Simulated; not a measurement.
**ZrCl2F3: geometry relaxation**

- system: ZrCl2F3, multiplicity 2
- method: UKS PBE-D4/def2-SVP

The input holds or restrains some coordinates. It belongs to a series of runs on one base structure; here: pulled along the bonds that form and break, towards end B. Figures and captions count atoms from 1; the log counts them from 0 in places.

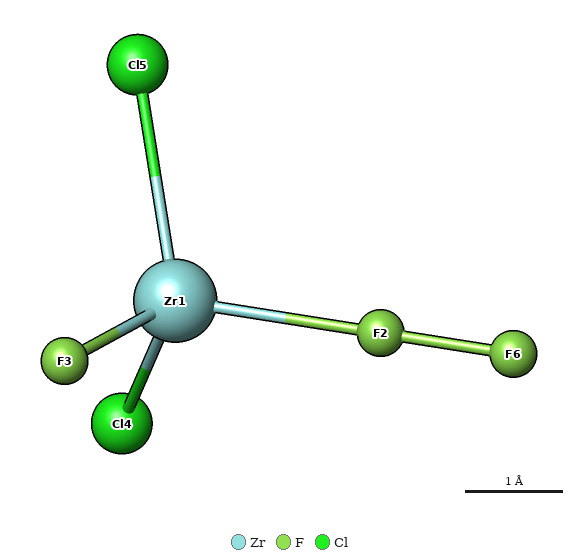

The structure as given in the input (ball-and-stick view, seen at a tilt; atoms are numbered from 1 in the order of the input). Sticks mark near contacts.

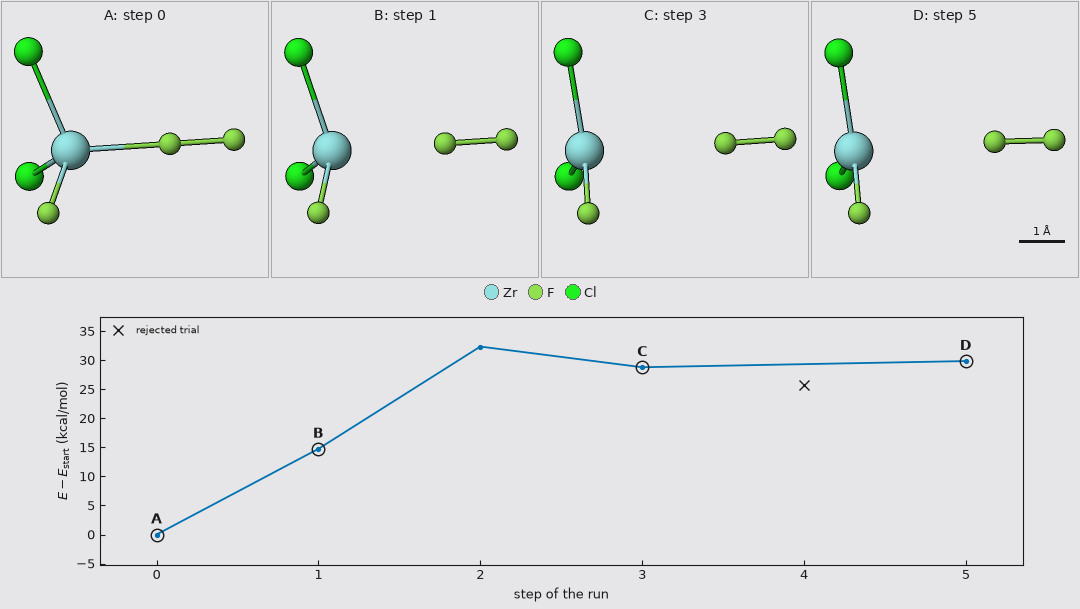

Frames of the restrained relaxation (ball-and-stick view, seen at a tilt) above the curves, on which the letters mark them (the first geometry is step 0 here and step 1 in the log).

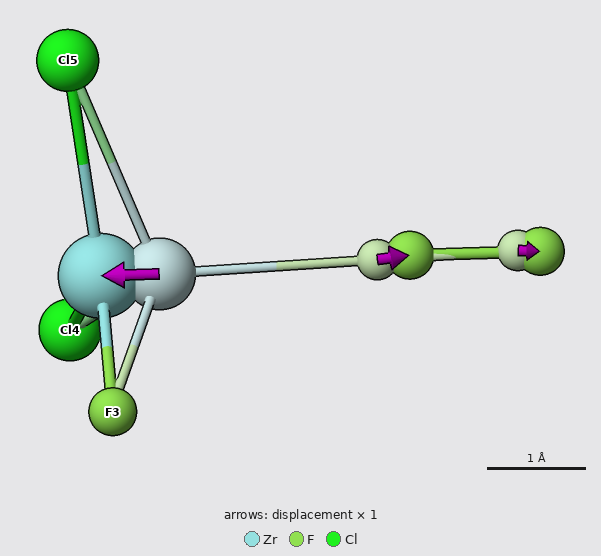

Start (faint) and end (solid) with the displacements as pink arrows, at true length (ball-and-stick view, seen at a tilt). The two geometries are laid on each other by the best rigid fit. Over 5 geometry steps the energy rises by 29.8 kcal/mol. The largest force component goes from 12 to 6.1 eV/Å. The line search rejected the trial step at point 4 (counted from 0) and went back. The atom that moves furthest after the best rigid fit is Zr1 (0.60 Å). By element the largest moves are Zr 0.60 Å, F 0.34 Å, Cl 0.04 Å. Among the contacts that change: Zr1–F2 2.230 → 3.168 Å, Zr1–Cl4 2.518 → 2.338 Å, F2–F6 1.440 → 1.333 Å, Zr1–F3 1.980 → 1.896 Å. Bonds break: Zr1–F2 (2.23 → 3.17 Å). Among the angles that change: Cl4–Zr1–Cl5 109.5° → 120.0°, F3–Zr1–Cl4 109.5° → 119.3°. (Atoms are counted from 1 in the order of the input.)

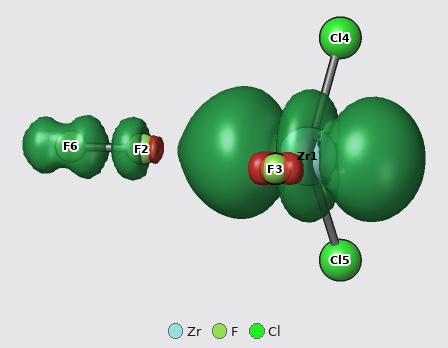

Isosurfaces of the spin density (α minus β) at +0.015 (green) and −0.015 e/Å³ (red), seen at a tilt. The unpaired spin (1 electron) lies mostly on Zr1 (about 0.9) and F6 (about 0.1), in electrons by Hirshfeld's partition.

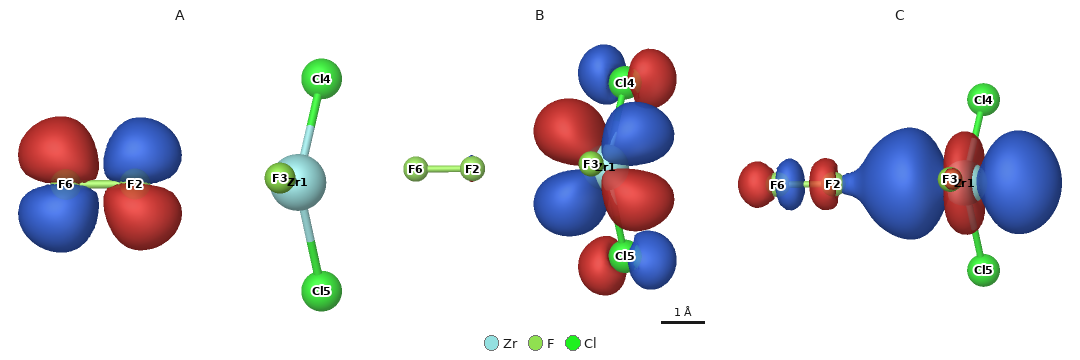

Three frontier orbitals at ±0.1 Å⁻³ᐟ² (red and blue are the two phases). A is the HOMO−1 (α) (−8.22 eV). Its weight (Hirshfeld) is mainly on F6 (50 %) and F2 (45 %); π-antibonding (π*) across F6–F2. C is the HOMO (α) (−5.13 eV). Its weight (Hirshfeld) is mainly on Zr1 (80 %). B is the LUMO (α) (−3.68 eV). It lies mainly on Zr1 (80 %), Cl4 (10 %) and Cl5 (10 %). The HOMO–LUMO gap is 1.45 eV between the orbital energies.

The input that produced these results follows, with the program's output.

The input:
```yaml
crystal:
  periodic: [false, false, false]
  atoms:
    - { symbol: Zr, position_ang: [0.0, 0.0, 0.0] }
    - { symbol: F, position_ang: [0.0, 0.0, 2.23] }
    - { symbol: F, position_ang: [1.8671, 0.0, -0.6593] }
    - { symbol: Cl, position_ang: [-1.1869, 2.0563, -0.8392] }
    - { symbol: Cl, position_ang: [-1.1869, -2.0563, -0.8392] }
    - { symbol: F, position_ang: [0.0, 0.0, 3.67] }
magnetization:
  spin_polarized: true
  initial_magnetization: 1
basis:
  gaussian: { orbitals: def2-SVP }
hamiltonian:
  xc: pbe
  dispersion: d4
relax:
  f_tol: 0.15
  max_steps: 25
  restrain:
    - { distance: [1, 5], at: 1.14, k: 30.0 }
    - { distance: [0, 1], at: 3.18, k: 30.0 }
output:
  orbitals: {}
```

Launch command:
```bash
dft run input.yaml --threads 4 --pin off --max-ram 5120MiB --backend cpu --events-out ev --progress --plain --runs-dir out
```

Log:
```
The last accepted step is kept in [file] (removed where the run ends without a failure and the disk answers)
Engine: dft, aarch64-unknown-linux-gnu
Functional definition: PBE
  parameter kappa = 0.804
  parameter beta = 0.06672455060314922
  exchange = pbe_x(kappa = kappa, mu = beta*pi^2/3)
  correlation = pbe_c(beta = beta)
1112 factors; their error is unknown
mean field evaluation 1: about -34442.0267 eV, gradient 3.6e1 eV
mean field evaluation 2: about -34015.2281 eV, gradient 2.7e2 eV
mean field evaluation 4: about -34430.2743 eV, gradient 6.4e1 eV
mean field evaluation 8: about -34447.1345 eV, gradient 1.0e-2 eV
mean field evaluation 16: about -34441.5792 eV, gradient 2.3e1 eV
mean field evaluation 32: about -34447.0719 eV, gradient 3.0e-1 eV
mean field -34447.07717375 eV, -1265.9067370679 hartree, gradient 1.6e-5 eV, S^2 0.752377; 4 other end points of the search recorded, 0 dependent functions left out
the calculation of the forces begins
reference -34447.07725687 eV, -1265.9067401225 hartree; 37, 36 occupied and 72, 73 virtual orbitals, 1112 factors
relax step   1: F+E_penalty+E_count = -34447.21940281 eV  Δ(F+E_penalty+E_count) = +0.000e0 eV  max|allowed force component| = 1.181e1 eV/Å  E_restraint = 14.88750000 eV  max|allowed force component, restraints' pulls added| = 2.867e1 eV/Å  Δτ_max = 0.0000 Å  (199 SCF iters, accepted)
  distance F 1 - F 5 = 1.4400 Å
  distance Zr 0 - F 1 = 2.2300 Å
these checks for a lower state are left out or cut short: starts, cluster_reference, orbital_swaps, neighbouring_geometries, increment
1112 factors; their error is unknown
mean field -34446.43718915 eV, -1265.8832180677 hartree, gradient 2.5e-5 eV, S^2 0.753008; 0 other end points of the search recorded, 0 dependent functions left out
the calculation of the forces begins
reference -34446.43727083 eV, -1265.8832210690 hartree; 37, 36 occupied and 72, 73 virtual orbitals, 1112 factors
relax step   2: F+E_penalty+E_count = -34446.57992383 eV  Δ(F+E_penalty+E_count) = +6.395e-1 eV  max|allowed force component| = 9.664e0 eV/Å  E_restraint = 7.06136294 eV  max|allowed force component, restraints' pulls added| = 1.894e1 eV/Å  Δτ_max = 0.1933 Å  (42 SCF iters, accepted)
  distance F 1 - F 5 = 1.3866 Å
  distance Zr 0 - F 1 = 2.5397 Å
these checks for a lower state are left out or cut short: starts, cluster_reference, orbital_swaps, neighbouring_geometries, increment
1112 factors; their error is unknown
mean field evaluation 64: about -34445.6665 eV, gradient 7.4e-4 eV
mean field -34445.66646387 eV, -1265.8548944359 hartree, gradient 1.8e-5 eV, S^2 0.752297; 0 other end points of the search recorded, 0 dependent functions left out
the calculation of the forces begins
reference -34445.66654387 eV, -1265.8548973759 hartree; 37, 36 occupied and 72, 73 virtual orbitals, 1112 factors
relax step   3: F+E_penalty+E_count = -34445.81697647 eV  Δ(F+E_penalty+E_count) = +7.629e-1 eV  max|allowed force component| = 8.918e0 eV/Å  E_restraint = 1.83912003 eV  max|allowed force component, restraints' pulls added| = 9.227e0 eV/Å  Δτ_max = 0.1952 Å  (43 SCF iters, accepted)
  distance F 1 - F 5 = 1.3067 Å
  distance Zr 0 - F 1 = 2.8721 Å
these checks for a lower state are left out or cut short: starts, cluster_reference, orbital_swaps, neighbouring_geometries, increment
1112 factors; their error is unknown
mean field -34445.82568003 eV, -1265.8607455220 hartree, gradient 8.7e-6 eV, S^2 0.752284; 0 other end points of the search recorded, 0 dependent functions left out
the calculation of the forces begins
reference -34445.82575887 eV, -1265.8607484193 hartree; 37, 36 occupied and 72, 73 virtual orbitals, 1112 factors
relax step   4: F+E_penalty+E_count = -34445.97123273 eV  Δ(F+E_penalty+E_count) = -1.543e-1 eV  max|allowed force component| = 5.830e0 eV/Å  E_restraint = 0.62078835 eV  max|allowed force component, restraints' pulls added| = 7.608e-1 eV/Å  Δτ_max = 0.1973 Å  (44 SCF iters, accepted)
  distance F 1 - F 5 = 1.3427 Å
  distance Zr 0 - F 1 = 3.1630 Å
these checks for a lower state are left out or cut short: starts, cluster_reference, orbital_swaps, neighbouring_geometries, increment
1112 factors; their error is unknown
mean field -34445.95752861 eV, -1265.8655908676 hartree, gradient 8.8e-6 eV, S^2 0.752385; 0 other end points of the search recorded, 0 dependent functions left out
the calculation of the forces begins
reference -34445.95760773 eV, -1265.8655937755 hartree; 37, 36 occupied and 72, 73 virtual orbitals, 1112 factors
relax step   5: F+E_penalty+E_count = -34446.10448582 eV  Δ(F+E_penalty+E_count) = -1.333e-1 eV  max|allowed force component| = 4.914e0 eV/Å  E_restraint = 0.79245686 eV  max|allowed force component, restraints' pulls added| = 2.282e0 eV/Å  Δτ_max = 0.1950 Å  (44 SCF iters, rejected (line search))
  distance F 1 - F 5 = 1.3698 Å
  distance Zr 0 - F 1 = 3.1760 Å
these checks for a lower state are left out or cut short: starts, cluster_reference, orbital_swaps, neighbouring_geometries, increment
1112 factors; their error is unknown
mean field -34445.77821470 eV, -1265.8590012033 hartree, gradient 2.5e-5 eV, S^2 0.752215; 0 other end points of the search recorded, 0 dependent functions left out
the calculation of the forces begins
reference -34445.77829324 eV, -1265.8590040896 hartree; 37, 36 occupied and 72, 73 virtual orbitals, 1112 factors
relax step   6: F+E_penalty+E_count = -34445.92516797 eV  Δ(F+E_penalty+E_count) = +4.606e-2 eV  max|allowed force component| = 6.132e0 eV/Å  E_restraint = 0.56011768 eV  max|allowed force component, restraints' pulls added| = 4.818e-2 eV/Å  Δτ_max = 0.0464 Å  (36 SCF iters, accepted)
  distance F 1 - F 5 = 1.3329 Å
  distance Zr 0 - F 1 = 3.1681 Å
1112 factors; their error is unknown
mean field evaluation 96: about -34412.5834 eV, gradient 1.0e2 eV
mean field -34445.77821470 eV, -1265.8590012033 hartree, gradient 2.8e-5 eV, S^2 0.752215; 3 other end points of the search recorded, 0 dependent functions left out
the calculation of the forces begins
reference -34445.77829324 eV, -1265.8590040896 hartree; 37, 36 occupied and 72, 73 virtual orbitals, 1112 factors
Total energy: -34445.92524651 eV, -1265.8644045224 hartree
Atom 0 at    -0.027844    -0.000039    -0.601942 Å, force    -0.015066     0.000196     0.354818 eV/Å
Atom 1 at    -0.031286     0.000406     2.566131 Å, force    -0.294134     0.002685    -6.132491 eV/Å
Atom 2 at     1.867992    -0.000033    -0.638145 Å, force     0.048183    -0.000008     0.005776 eV/Å
Atom 3 at    -1.175156     2.024345    -0.830530 Å, force    -0.015154     0.036589     0.003764 eV/Å
Atom 4 at    -1.175168    -2.024411    -0.830577 Å, force    -0.015173    -0.036625     0.003856 eV/Å
Atom 5 at     0.034762    -0.000269     3.897363 Å, force     0.291344    -0.002836     5.764277 eV/Å
Dipole moment:     0.019843    -0.000031    -0.173757 e Å
```

Trajectory as extended XYZ (Å, eV, eV/Å), 6 frames, from step=1 to step=6:
```
6
Properties=species:S:1:pos:R:3:forces:R:3 step=1 energy=-34447.21940
Zr    0.0000    0.0000    0.0000    0.0374   0.0000  -0.1667
F     0.0000    0.0000    2.2300    0.0745   0.0000 -11.8068
F     1.8671    0.0000   -0.6593   -2.1241   0.0000   0.8485
Cl   -1.1869    2.0563   -0.8392    1.0209  -1.7543   0.7751
Cl   -1.1869   -2.0563   -0.8392    1.0209   1.7543   0.7751
F     0.0000    0.0000    3.6700   -0.0296   0.0000   9.5749
6
Properties=species:S:1:pos:R:3:forces:R:3 step=2 energy=-34446.57992
Zr   -0.0088    0.0000   -0.1931   -0.4143   0.0000   0.2697
F     0.0006    0.0000    2.3466    0.0324   0.0000  -9.6640
F     1.8570    0.0000   -0.6574   -0.9345   0.0000   0.2833
Cl   -1.1775    2.0403   -0.8335    0.6692  -1.1370   0.4001
Cl   -1.1775   -2.0403   -0.8335    0.6692   1.1370   0.4001
F    -0.0004    0.0000    3.7332   -0.0220   0.0000   8.3109
6
Properties=species:S:1:pos:R:3:forces:R:3 step=3 energy=-34445.81698
Zr   -0.0239    0.0000   -0.3877   -0.3206   0.0000   0.0103
F     0.0031    0.0000    2.4842    0.0062   0.0000  -8.9181
F     1.8563    0.0000   -0.6602   -0.1347   0.0000   0.0944
Cl   -1.1707    2.0290   -0.8325    0.2326  -0.3922   0.1543
Cl   -1.1707   -2.0290   -0.8325    0.2326   0.3922   0.1543
F    -0.0008    0.0000    3.7910   -0.0162   0.0000   8.5048
6
Properties=species:S:1:pos:R:3:forces:R:3 step=4 energy=-34445.97123
Zr   -0.0417    0.0000   -0.5842    0.4388   0.0000   0.3043
F     0.0135    0.0000    2.5783    0.0112   0.0000  -5.8303
F     1.8755    0.0000   -0.6604   -0.5873   0.0000   0.0292
Cl   -1.1777    2.0428   -0.8462    0.0855  -0.1847   0.0373
Cl   -1.1777   -2.0428   -0.8462    0.0855   0.1847   0.0373
F     0.0015    0.0000    3.9210   -0.0338   0.0000   5.4223
6
Properties=species:S:1:pos:R:3:forces:R:3 step=5 energy=-34446.10449 accepted=F
Zr   -0.0150    0.0000   -0.5939   -0.2363   0.0000   0.4989
F    -0.1815    0.0000    2.5777   -0.9569   0.0000  -4.9145
F     1.8741    0.0000   -0.6596    0.1745   0.0000   0.0163
Cl   -1.1599    2.0238   -0.8361   -0.0003   0.0103  -0.0131
Cl   -1.1599   -2.0238   -0.8361   -0.0003  -0.0103  -0.0131
F     0.1355    0.0000    3.9103    1.0193   0.0000   4.4254
6
Properties=species:S:1:pos:R:3:forces:R:3 step=6 energy=-34445.92517
Zr   -0.0278    0.0000   -0.6019   -0.0151   0.0002   0.3548
F    -0.0313    0.0004    2.5661   -0.2941   0.0027  -6.1325
F     1.8680    0.0000   -0.6381    0.0482   0.0000   0.0058
Cl   -1.1752    2.0243   -0.8305   -0.0152   0.0366   0.0038
Cl   -1.1752   -2.0244   -0.8306   -0.0152  -0.0366   0.0039
F     0.0348   -0.0003    3.8974    0.2913  -0.0028   5.7643
```

Summary:

| quantity | value |
| --- | --- |
| outcome | converged under the restraints of the input |
| total energy | −34445.9252 eV |
| mean-field energy | −34445.7783 eV |
| ⟨S²⟩ | 0.752 |
| largest force (length of the vector) at the end, held atoms and coordinates included | 6.140 eV/Å |
| hardware | 4 threads of Arm Neoverse V1, 24 GiB of memory available, shared host |
| wall time | 23 s (CPU time 89 s) |
| peak memory | 0.26 GiB |
